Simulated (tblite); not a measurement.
# Geometry relaxation, with input and output: C4H8Al2Cl2 (part 1 of 2)

The run: geometry relaxation of C4H8Al2Cl2. Method and program: GFN2-xTB geometry optimisation, gas phase (tblite 0.8.0).

It belongs to a series of runs on one base structure; here: constitutional isomer.

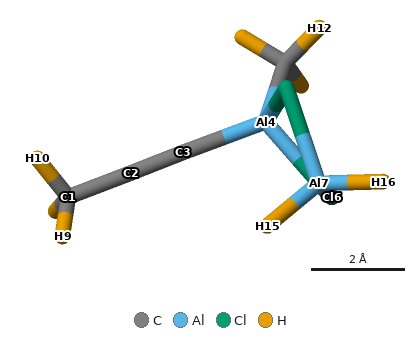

**Figure 1.** The starting structure (stick view, seen at a tilt; atoms are numbered from 1 in the order of the input). Sticks mark near contacts. Bond lengths as drawn: Al–C 1.91 to 1.96 Å, Al–Cl 2.20 to 2.23 Å, Al–H 1.59 Å, C–C 1.22 to 1.45 Å and C–H 1.11 to 1.12 Å.

**Input file**
```
{"job": {"kind": "relax", "xc": "GFN2-xTB", "basis": "xTB"}, "charge": 0, "multiplicity": 1}
C     -3.394100    -0.876400    -0.139200
C     -2.035300    -0.382000     0.003100
C     -0.891500     0.015500     0.145100
Al     0.901000     0.656600     0.318300
C      0.996600     2.590900     0.629200
Cl     2.186700    -0.157900    -1.274100
Al     2.615400    -1.860800     0.068800
Cl     2.039600    -0.575100     1.792800
H     -3.393800    -1.919900    -0.512100
H     -3.837700    -0.871100     0.894000
H     -4.001600    -0.234800    -0.817300
H      1.879100     2.865800     1.253000
H      0.984500     3.186000    -0.316000
H      0.103900     2.881300     1.215300
H      1.667300    -3.118200    -0.130800
H      4.172400    -2.191100     0.125800
```

The first line tells a small driver script what to run in tblite; the rest is the geometry in Å.

Run as:
```bash
OMP_NUM_THREADS=1 python <driver script> task.json out
```

**The program's output**
```
step      E/eV     max force
  0    -652.87040    1.097
  1    -652.93764    1.716
  2    -652.97199    1.805
  3    -653.02394    0.531
  4    -653.04299    0.478
  5    -653.08017    0.567
  6    -653.09571    0.396
  7    -653.11221    0.295
  8    -653.12345    0.293
  9    -653.13320    0.301
 10    -653.13901    0.181
 11    -653.14249    0.160
 12    -653.14493    0.163
 13    -653.14707    0.133
 14    -653.14936    0.150
 15    -653.15262    0.189
 16    -653.15705    0.308
 17    -653.16153    0.302
 18    -653.16463    0.160
 19    -653.16657    0.120
 20    -653.16818    0.150
 21    -653.16993    0.141
 22    -653.17181    0.109
 23    -653.17395    0.120
 24    -653.17678    0.173
 25    -653.18065    0.243
 26    -653.18523    0.226
 27    -653.18966    0.198
 28    -653.19337    0.192
 29    -653.19639    0.171
 30    -653.19910    0.172
 31    -653.20167    0.149
 32    -653.20463    0.206
 33    -653.20897    0.249
 34    -653.21568    0.347
 35    -653.22398    0.333
 36    -653.23037    0.225
 37    -653.22679    0.419
 38    -653.23645    0.198
 39    -653.23848    0.146
 40    -653.24339    0.096
 41    -653.24467    0.098
 42    -653.24643    0.084
 43    -653.24797    0.080
 44    -653.24960    0.069
 45    -653.25052    0.059
 46    -653.25109    0.063
 47    -653.25151    0.051
 48    -653.25193    0.051
 49    -653.25231    0.052
 50    -653.25263    0.047
 51    -653.25297    0.051
 52    -653.25338    0.059
 53    -653.25381    0.054
 54    -653.25417    0.057
 55    -653.25444    0.048
 56    -653.25470    0.047
 57    -653.25497    0.059
 58    -653.25521    0.052
 59    -653.25535    0.023
 60    -653.25541    0.018
 61    -653.25546    0.020
 62    -653.25552    0.020
 63    -653.25560    0.023
 64    -653.25567    0.028
 65    -653.25573    0.023
 66    -653.25577    0.014
 67    -653.25580    0.015
 68    -653.25583    0.015
 69    -653.25586    0.016
 70    -653.25588    0.011
 71    -653.25590    0.011
 72    -653.25592    0.013
 73    -653.25595    0.023
 74    -653.25599    0.026
 75    -653.25602    0.017
 76    -653.25605    0.010
```

**Trajectory as extended XYZ (Å, eV, eV/Å), 30 of the 77 frames kept, from step=0 to step=76**
```
16
Properties=species:S:1:pos:R:3:forces:R:3 step=0 energy=-652.87040
C    -3.3941   -0.8764   -0.1392   -0.3750   0.0150   0.5770
C    -2.0353   -0.3820    0.0031    0.2840  -0.0010  -0.1900
C    -0.8915    0.0155    0.1451   -0.7850  -0.7420  -0.1910
Al    0.9010    0.6566    0.3183   -0.2270   0.5130   0.1660
C     0.9966    2.5909    0.6292    0.4650   0.3040   0.1080
Cl    2.1867   -0.1579   -1.2741    0.0300  -0.3560  -0.0650
Al    2.6154   -1.8608    0.0688    0.3740  -0.3610   0.1300
Cl    2.0396   -0.5751    1.7928   -0.0270  -0.3170  -0.2150
H    -3.3938   -1.9199   -0.5121    0.0150   0.5920   0.1400
H    -3.8377   -0.8711    0.8940    0.1080  -0.0210  -0.9550
H    -4.0016   -0.2348   -0.8173    0.4480  -0.4350   0.5010
H     1.8791    2.8658    1.2530   -0.4280   0.3070  -0.4890
H     0.9845    3.1860   -0.3160    0.1430  -0.2290   0.8140
H     0.1039    2.8813    1.2153    0.3800  -0.1450  -0.3510
H     1.6673   -3.1182   -0.1308    0.0640   0.5210   0.0370
H     4.1724   -2.1911    0.1258   -0.4680   0.3540  -0.0180
16
Properties=species:S:1:pos:R:3:forces:R:3 step=3 energy=-653.02394
C    -3.3998   -0.8764   -0.1243    0.0970  -0.0190  -0.0250
C    -2.0466   -0.3917   -0.0090    0.1140  -0.0340  -0.0250
C    -0.9032   -0.0168    0.1373    0.1210  -0.2920  -0.0810
Al    0.8839    0.6802    0.3257   -0.2200  -0.0960  -0.0320
C     1.0149    2.5976    0.6356    0.1060  -0.1400   0.0700
Cl    2.1871   -0.1799   -1.2758   -0.0710  -0.2680   0.0730
Al    2.6334   -1.8775    0.0759   -0.0030   0.0510   0.0510
Cl    2.0370   -0.5942    1.7790   -0.0880  -0.2120  -0.1860
H    -3.3936   -1.8924   -0.5053   -0.0180  -0.1650  -0.0670
H    -3.8421   -0.8720    0.8625   -0.2750  -0.0100   0.2160
H    -3.9819   -0.2533   -0.7939   -0.0920   0.1320  -0.0750
H     1.8681    2.8901    1.2343    0.2880   0.4350   0.1010
H     0.9937    3.1805   -0.2805    0.1220   0.1870  -0.0530
H     0.1222    2.8738    1.1981   -0.0360  -0.0230   0.0080
H     1.6701   -3.0883   -0.1286   -0.0290   0.2590   0.0170
H     4.1491   -2.1707    0.1251   -0.0150   0.1950   0.0070
16
Properties=species:S:1:pos:R:3:forces:R:3 step=5 energy=-653.08017
C    -3.3965   -0.8789   -0.1232   -0.3120  -0.0080   0.2400
C    -2.0429   -0.3995   -0.0150   -0.5110  -0.2450   0.0040
C    -0.8952   -0.0549    0.1271    0.4910  -0.0780  -0.0170
Al    0.8610    0.6795    0.3252    0.1940  -0.1060  -0.0560
C     1.0327    2.5919    0.6442    0.2930   0.3650   0.0440
Cl    2.1800   -0.2117   -1.2701   -0.1380  -0.0840  -0.0050
Al    2.6391   -1.8779    0.0828   -0.0490   0.1300  -0.0140
Cl    2.0271   -0.6199    1.7580   -0.1570  -0.0620   0.0190
H    -3.3953   -1.8960   -0.5082   -0.0340  -0.0810  -0.0200
H    -3.8677   -0.8734    0.8699    0.0790  -0.0180  -0.2410
H    -3.9819   -0.2491   -0.7911    0.0010   0.0410  -0.0250
H     1.8882    2.9373    1.2358   -0.0700   0.1180  -0.0360
H     1.0082    3.1937   -0.2712    0.0800  -0.0560   0.0630
H     0.1268    2.8685    1.1925    0.0620  -0.0490   0.0330
H     1.6675   -3.0550   -0.1265   -0.1290   0.0240  -0.0070
H     4.1411   -2.1456    0.1256    0.1990   0.1100   0.0190
16
Properties=species:S:1:pos:R:3:forces:R:3 step=8 energy=-653.12345
C    -3.4158   -0.8853   -0.1148    0.0550  -0.0280  -0.1670
C    -2.0512   -0.4209   -0.0131    0.2170  -0.0330   0.1510
C    -0.8805   -0.1167    0.1087   -0.2490  -0.0990  -0.0640
Al    0.8607    0.6775    0.3204    0.1410   0.1040  -0.0130
C     1.0717    2.6115    0.6567   -0.0180  -0.0540  -0.0410
Cl    2.1571   -0.2499   -1.2693   -0.1270   0.1280  -0.1570
Al    2.6431   -1.8686    0.0873    0.0480  -0.0280  -0.0470
Cl    1.9985   -0.6505    1.7444   -0.1610   0.0830   0.2300
H    -3.4038   -1.9029   -0.5105   -0.1350   0.0350   0.0370
H    -3.8916   -0.8772    0.8640   -0.0090  -0.0300   0.0300
H    -3.9820   -0.2425   -0.7892   -0.0120  -0.0270  -0.0050
H     1.9070    3.0004    1.2388    0.0170   0.0200   0.0980
H     1.0320    3.2039   -0.2596    0.0430  -0.0180  -0.0950
H     0.1432    2.8573    1.1893    0.1530  -0.0190   0.0420
H     1.6499   -3.0201   -0.1253   -0.1070  -0.1060  -0.0170
H     4.1540   -2.1071    0.1283    0.1430   0.0720   0.0190
16
Properties=species:S:1:pos:R:3:forces:R:3 step=10 energy=-653.13901
C    -3.4225   -0.8888   -0.1184    0.1460  -0.0020  -0.0500
C    -2.0523   -0.4352   -0.0020    0.1770  -0.0200   0.0300
C    -0.8778   -0.1379    0.1001   -0.0450   0.0550   0.0010
Al    0.8741    0.6800    0.3166   -0.1550   0.0380   0.0140
C     1.0866    2.6196    0.6575    0.0060  -0.1550  -0.0420
Cl    2.1390   -0.2515   -1.2802   -0.0540   0.0770  -0.0940
Al    2.6452   -1.8642    0.0848    0.0240  -0.0520   0.0150
Cl    1.9762   -0.6533    1.7578   -0.0730   0.0240   0.0740
H    -3.4168   -1.9064   -0.5098   -0.1260   0.0070  -0.0080
H    -3.8966   -0.8807    0.8608   -0.0520  -0.0200   0.0410
H    -3.9841   -0.2403   -0.7915    0.0230  -0.0330   0.0000
H     1.9125    3.0196    1.2469    0.0290  -0.0080   0.0400
H     1.0428    3.2047   -0.2642    0.0350   0.0000  -0.0430
H     0.1583    2.8526    1.1933    0.0840   0.0100   0.0160
H     1.6352   -3.0193   -0.1264    0.0280  -0.0080  -0.0010
H     4.1727   -2.0901    0.1308   -0.0470   0.0870   0.0070
16
Properties=species:S:1:pos:R:3:forces:R:3 step=13 energy=-653.14707
C    -3.4161   -0.8912   -0.1196   -0.0520  -0.0320   0.0700
C    -2.0443   -0.4474    0.0042   -0.1030  -0.0700  -0.0460
C    -0.8739   -0.1402    0.0971    0.0650   0.0710   0.0280
Al    0.8663    0.6832    0.3163    0.0060  -0.0400   0.0080
C     1.0980    2.6138    0.6547    0.0470   0.0510   0.0120
Cl    2.1243   -0.2458   -1.2927   -0.0230  -0.0110   0.0540
Al    2.6461   -1.8639    0.0855   -0.0820   0.1010   0.0180
Cl    1.9577   -0.6531    1.7689   -0.0270  -0.0190  -0.0740
H    -3.4356   -1.9077   -0.5109   -0.0290  -0.0280  -0.0230
H    -3.9015   -0.8840    0.8585    0.0310   0.0070  -0.0300
H    -3.9799   -0.2428   -0.7917    0.0800   0.0120   0.0040
H     1.9163    3.0253    1.2518    0.0290  -0.0820  -0.0430
H     1.0523    3.2026   -0.2679    0.0360  -0.0420   0.0230
H     0.1745    2.8510    1.1961    0.0110   0.0060  -0.0100
H     1.6324   -3.0192   -0.1270    0.0700   0.0060   0.0040
H     4.1760   -2.0717    0.1328   -0.0590   0.0710   0.0060
16
Properties=species:S:1:pos:R:3:forces:R:3 step=16 energy=-653.15705
C    -3.4134   -0.9035   -0.1137   -0.0760  -0.0620  -0.1320
C    -2.0370   -0.4758    0.0038    0.0350  -0.0090   0.0230
C    -0.8737   -0.1360    0.0967   -0.2950  -0.0890  -0.0050
Al    0.8529    0.6831    0.3185    0.1940   0.0600  -0.0070
C     1.1216    2.6079    0.6537   -0.0610  -0.0030   0.0280
Cl    2.0983   -0.2423   -1.2989   -0.0060  -0.0050   0.0520
Al    2.6316   -1.8434    0.0911   -0.0160   0.0570  -0.0520
Cl    1.9248   -0.6591    1.7671   -0.0180   0.0130   0.0190
H    -3.4693   -1.9147   -0.5170    0.0640  -0.0350   0.0260
H    -3.9071   -0.8872    0.8557    0.0290   0.0140   0.0840
H    -3.9558   -0.2432   -0.7903    0.0150   0.0710  -0.0080
H     1.9346    3.0193    1.2507    0.1430  -0.0640   0.0030
H     1.0758    3.1929   -0.2687    0.0350  -0.0020  -0.0320
H     0.2006    2.8505    1.1966   -0.0340   0.0260  -0.0080
H     1.6457   -3.0141   -0.1266    0.0200  -0.0390  -0.0030
H     4.1628   -2.0255    0.1372   -0.0280   0.0670   0.0140
16
Properties=species:S:1:pos:R:3:forces:R:3 step=18 energy=-653.16463
C    -3.4174   -0.9174   -0.1147   -0.0190  -0.0020  -0.0980
C    -2.0368   -0.5028    0.0041    0.0400   0.0210   0.0320
C    -0.8840   -0.1308    0.0986   -0.1450  -0.0680   0.0070
Al    0.8541    0.6843    0.3195   -0.0340   0.0390  -0.0140
C     1.1379    2.6046    0.6543   -0.0310  -0.0310   0.0200
Cl    2.0762   -0.2370   -1.3004    0.0230   0.0140  -0.0260
Al    2.6162   -1.8210    0.0916    0.0540  -0.0850  -0.0600
Cl    1.8963   -0.6613    1.7681    0.0040   0.0190   0.0980
H    -3.4936   -1.9253   -0.5212    0.0710  -0.0370   0.0310
H    -3.9068   -0.8889    0.8574    0.0070  -0.0040   0.0390
H    -3.9346   -0.2380   -0.7910   -0.0680   0.0430  -0.0130
H     1.9589    3.0042    1.2492    0.1100  -0.0400  -0.0090
H     1.0975    3.1832   -0.2725    0.0320   0.0240  -0.0060
H     0.2192    2.8532    1.1975   -0.0230   0.0540  -0.0080
H     1.6596   -3.0156   -0.1266    0.0010  -0.0230  -0.0070
H     4.1499   -1.9826    0.1421   -0.0210   0.0780   0.0150
16
Properties=species:S:1:pos:R:3:forces:R:3 step=21 energy=-653.16993
C    -3.4232   -0.9245   -0.1215   -0.0100   0.0270   0.0690
C    -2.0417   -0.5171    0.0059   -0.0950   0.0170  -0.0260
C    -0.8962   -0.1303    0.1027    0.1390   0.0120   0.0230
Al    0.8480    0.6866    0.3190   -0.1180  -0.0480   0.0180
C     1.1449    2.6022    0.6565    0.0410   0.0260  -0.0120
Cl    2.0676   -0.2316   -1.3033    0.0160  -0.0060  -0.0020
Al    2.6110   -1.8165    0.0861   -0.0310   0.0040   0.0330
Cl    1.8825   -0.6601    1.7783    0.0250  -0.0180  -0.0270
H    -3.4982   -1.9357   -0.5205    0.0180   0.0160  -0.0030
H    -3.9038   -0.8906    0.8588   -0.0140  -0.0220  -0.0740
H    -3.9313   -0.2313   -0.7930   -0.0710  -0.0580   0.0040
H     1.9828    2.9862    1.2450   -0.0250  -0.0530  -0.0370
H     1.1133    3.1794   -0.2737    0.0290   0.0120   0.0390
H     0.2272    2.8628    1.1972    0.0490   0.0690   0.0050
H     1.6686   -3.0210   -0.1279   -0.0040  -0.0290  -0.0170
H     4.1410   -1.9496    0.1466    0.0510   0.0520   0.0080
16
Properties=species:S:1:pos:R:3:forces:R:3 step=24 energy=-653.17678
C    -3.4320   -0.9326   -0.1252   -0.0120  -0.0190  -0.0180
C    -2.0514   -0.5321    0.0051    0.0410   0.1080  -0.0170
C    -0.9068   -0.1413    0.1093   -0.0990  -0.0760  -0.0120
Al    0.8182    0.6858    0.3227    0.1680   0.0180   0.0380
C     1.1636    2.5981    0.6579   -0.0380  -0.0260  -0.0430
Cl    2.0542   -0.2286   -1.3079   -0.0400   0.0000   0.0690
Al    2.6002   -1.8090    0.0852   -0.0100   0.0890   0.0550
Cl    1.8622   -0.6654    1.7861    0.0000  -0.0070  -0.1030
H    -3.5043   -1.9463   -0.5200   -0.0200   0.0480  -0.0320
H    -3.9092   -0.8981    0.8520   -0.0840  -0.0210   0.0480
H    -3.9392   -0.2342   -0.7936   -0.0480  -0.1100  -0.0020
H     2.0199    2.9564    1.2337   -0.0260  -0.0560   0.0370
H     1.1469    3.1783   -0.2685    0.0230   0.0180  -0.0520
H     0.2537    2.8903    1.1969    0.0950   0.0670   0.0450
H     1.6813   -3.0299   -0.1331    0.0100  -0.0340  -0.0160
H     4.1353   -1.8825    0.1553    0.0410   0.0010   0.0040
16
Properties=species:S:1:pos:R:3:forces:R:3 step=26 energy=-653.18523
C    -3.4445   -0.9422   -0.1280   -0.0260  -0.0390  -0.0670
C    -2.0667   -0.5381    0.0014    0.1000   0.1210   0.0180
C    -0.9193   -0.1579    0.1180   -0.1690  -0.0710  -0.0270
Al    0.7947    0.6837    0.3312    0.2140   0.0740  -0.0040
C     1.1827    2.5926    0.6548   -0.0600  -0.0150  -0.0190
Cl    2.0358   -0.2237   -1.3067   -0.0770   0.0230   0.0600
Al    2.5858   -1.7925    0.0899    0.1280  -0.0380  -0.0200
Cl    1.8403   -0.6716    1.7858   -0.0360   0.0290  -0.0170
H    -3.5115   -1.9546   -0.5229   -0.0260  -0.0090  -0.0460
H    -3.9233   -0.9100    0.8458   -0.1040  -0.0220   0.1320
H    -3.9579   -0.2504   -0.7956   -0.0540  -0.0570  -0.0440
H     2.0595    2.9104    1.2225    0.0090  -0.0480   0.0720
H     1.1892    3.1791   -0.2670    0.0170  -0.0040  -0.1020
H     0.2952    2.9333    1.2020    0.0840   0.0300   0.0520
H     1.6977   -3.0463   -0.1415    0.0820   0.0650   0.0110
H     4.1347   -1.8029    0.1664   -0.0810  -0.0410   0.0010
16
Properties=species:S:1:pos:R:3:forces:R:3 step=29 energy=-653.19639
C    -3.4631   -0.9531   -0.1315   -0.0350   0.0100   0.0470
C    -2.0875   -0.5284   -0.0022   -0.1040  -0.0180   0.0230
C    -0.9350   -0.1728    0.1282    0.0830   0.0940  -0.0060
Al    0.7870    0.6853    0.3392   -0.1360   0.0070  -0.0510
C     1.1968    2.5901    0.6478    0.0720   0.0540   0.0280
Cl    2.0111   -0.2128   -1.2976   -0.0350  -0.0140  -0.0050
Al    2.5843   -1.7809    0.0923    0.0760  -0.0500  -0.0470
Cl    1.8187   -0.6722    1.7846   -0.0150   0.0000   0.0520
H    -3.5175   -1.9643   -0.5312    0.0050  -0.0350   0.0030
H    -3.9468   -0.9267    0.8470   -0.0030  -0.0310  -0.0520
H    -3.9913   -0.2780   -0.8039   -0.0350   0.0040  -0.0210
H     2.0969    2.8462    1.2160    0.0100  -0.0020  -0.0040
H     1.2342    3.1780   -0.2757    0.0170  -0.0490   0.0040
H     0.3485    2.9876    1.2149    0.0140  -0.0080   0.0050
H     1.7270   -3.0598   -0.1500    0.1200   0.1190   0.0250
H     4.1291   -1.7292    0.1782   -0.0340  -0.0800  -0.0020
16
Properties=species:S:1:pos:R:3:forces:R:3 step=31 energy=-653.20167
C    -3.4768   -0.9643   -0.1330   -0.0180   0.0090   0.0150
C    -2.1015   -0.5336   -0.0016   -0.0940  -0.0310   0.0290
C    -0.9487   -0.1779    0.1325   -0.0060   0.0930  -0.0210
Al    0.7685    0.6902    0.3404   -0.1390   0.0160  -0.0060
C     1.2174    2.5894    0.6474    0.0530   0.0090   0.0340
Cl    1.9853   -0.2082   -1.2947   -0.0110  -0.0390  -0.0210
Al    2.5866   -1.7724    0.0900   -0.0310   0.1280   0.0290
Cl    1.7933   -0.6753    1.7889    0.0080  -0.0250  -0.0140
H    -3.5295   -1.9757   -0.5364    0.0240   0.0020   0.0370
H    -3.9631   -0.9398    0.8452    0.0120  -0.0300  -0.0870
H    -4.0054   -0.2915   -0.8094   -0.0220  -0.0030   0.0160
H     2.1310    2.8079    1.2112   -0.0010   0.0190  -0.0260
H     1.2713    3.1708   -0.2802    0.0200  -0.0390   0.0380
H     0.3887    3.0187    1.2215    0.0320  -0.0150  -0.0210
H     1.7588   -3.0553   -0.1527    0.0600   0.0050   0.0000
H     4.1164   -1.6740    0.1868    0.1120  -0.0980  -0.0030
16
Properties=species:S:1:pos:R:3:forces:R:3 step=34 energy=-653.21568
C    -3.5186   -0.9977   -0.1394   -0.0160  -0.0550  -0.1410
C    -2.1523   -0.5518    0.0061    0.1180   0.0590   0.0100
C    -1.0046   -0.1729    0.1402   -0.3440  -0.0040  -0.0460
Al    0.6897    0.7121    0.3461    0.1490   0.1020   0.0910
C     1.2846    2.5829    0.6516   -0.0770  -0.1230   0.0150
Cl    1.9057   -0.1994   -1.2912   -0.0230   0.0040  -0.0410
Al    2.5877   -1.7166    0.0928   -0.0040   0.1670   0.1070
Cl    1.7186   -0.6878    1.7960   -0.0200   0.0240  -0.0860
H    -3.5613   -2.0083   -0.5446    0.0610  -0.0310   0.0170
H    -4.0122   -0.9847    0.8274   -0.0900  -0.0020   0.1160
H    -4.0500   -0.3338   -0.8215   -0.0200   0.0330   0.0120
H     2.2312    2.6951    1.1918   -0.0040   0.0420  -0.0070
H     1.3859    3.1407   -0.2860    0.0200  -0.0010   0.0260
H     0.5191    3.1076    1.2363    0.0880  -0.0370  -0.0390
H     1.8663   -3.0455   -0.1613   -0.0320  -0.1100  -0.0270
H     4.1025   -1.5310    0.2117    0.1950  -0.0680  -0.0060
16
Properties=species:S:1:pos:R:3:forces:R:3 step=37 energy=-653.22679
C    -3.5677   -1.0225   -0.1504   -0.0510  -0.0450   0.0760
C    -2.2209   -0.5269    0.0199   -0.0900  -0.0100  -0.1190
C    -1.0826   -0.1214    0.1349    0.0670   0.1630   0.0690
Al    0.6296    0.7524    0.3558   -0.0540  -0.2390   0.0160
C     1.3284    2.5748    0.6605   -0.0240  -0.2430  -0.2890
Cl    1.8371   -0.1947   -1.2874    0.0080   0.0560  -0.0060
Al    2.6206   -1.6489    0.1092    0.0910  -0.2030  -0.0400
Cl    1.6755   -0.6855    1.7863   -0.0770   0.1100  -0.0030
H    -3.5563   -2.0359   -0.5468    0.0380  -0.0530  -0.0440
H    -4.0751   -1.0357    0.8134   -0.0520   0.0160   0.0310
H    -4.1242   -0.3828   -0.8357    0.0280   0.0190   0.0050
H     2.2801    2.6043    1.1788    0.3930   0.0310   0.1410
H     1.4683    3.1006   -0.2894    0.0220   0.0700  -0.0200
H     0.6468    3.1726    1.2482   -0.3030   0.2160   0.1750
H     1.9870   -3.0273   -0.1666   -0.0940  -0.0070  -0.0030
H     4.1456   -1.5143    0.2254    0.0990   0.1170   0.0100
```

Timing: the GFN2-xTB geometry optimisation behind this (16 atoms in its input) took 1.4 s of wall time on one thread of Arm Neoverse N1, with a peak memory of 0.18 GiB. The host was shared, so the time is rough.
